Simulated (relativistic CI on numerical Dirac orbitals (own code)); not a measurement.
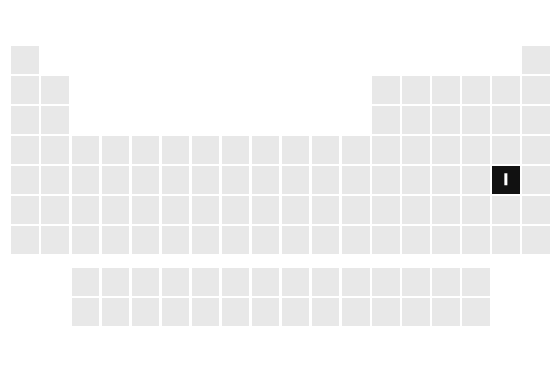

*The place of iodine in the periodic table.*

**Run report: I³⁺, relativistic CI calculation**

System: I³⁺.
Method: Dirac-Coulomb-Breit CI, KLI orbitals optimised for each configuration, model QED (radiative potential, 1s self-energy scaled to tabulated hydrogen-like ionisation energies), numerical settings as typed (relativistic CI on numerical Dirac orbitals, in-house).

### Input
```
atom I  Z=53  charge=3  electrons=50
nucleus A=127  rms_radius_fm=4.7500
hamiltonian dirac-coulomb  breit=on  qed=on  c_scale=1
orbitals kli  potential=per-configuration
slater_scale 1
correlation none
mixing on
grid step=0.0125 r_max=50.3
scf mixing=0.4 start=green max_iterations=2 tolerance=2e-08 node_fill=0.05
configurations
  [Kr] 4d10 5s2 5p2
  [Kr] 4d10 5s 5p3
end
```

The run was one of a batch that the task file lists, launched with:
```bash
python <driver script> task.json out
```

The program writes its results to a structured record and prints no log; tables and figures of this report are taken from that record.

### Outcome

| quantity | value |
| --- | --- |
| outcome | not converged |
| hardware | 1 CPU thread, shared host |

### What went wrong

This input holds a deliberate fault: iterations. The run did not meet its convergence test, so its last values are not results. Limits: SCF of 1s2 2s2 2p6 3s2 3p6 3d10 4s2 4p6 4d10 5s2 5p2 did not converge.
